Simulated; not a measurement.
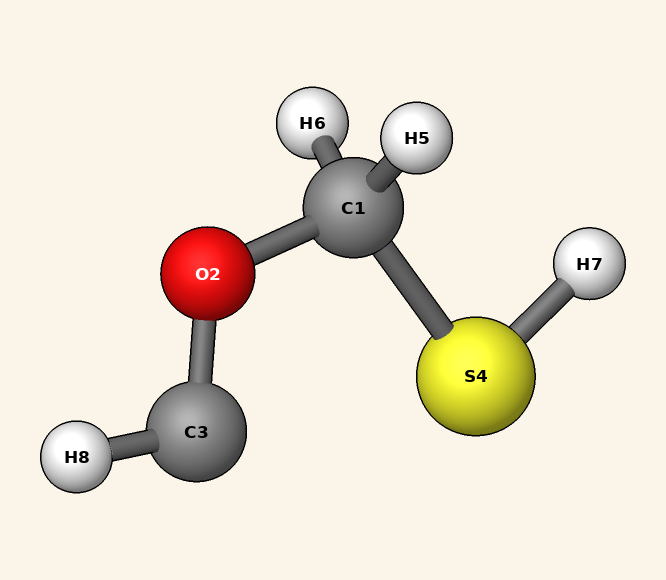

The questions are on Mulliken charges. Computed geometry: PBE-D4/def2-SVP optimisation. No frequency run is at hand to confirm it as a minimum. Method: RKS PBE-D4/def2-SVP.

Which atom carries the highest charge (most positive or least negative)?

Answer. C1, H5, H6 (0.08 e).

And the lowest?

Answer. O2 (−0.18 e).

Give the Mulliken charges atom by atom.

```tsv
atom	value (e)
C1	0.08
O2	−0.18
C3	−0.09
S4	−0.05
H5	0.08
H6	0.08
H7	0.03
H8	0.04
```

Mulliken values depend strongly on the basis set and can even reverse the polarity of a bond.

A run of the calculation behind this (8 atoms in its input) took 21 s (wall time) on 2 threads of Arm Neoverse V2. The host was shared with other jobs. The program was a development build.
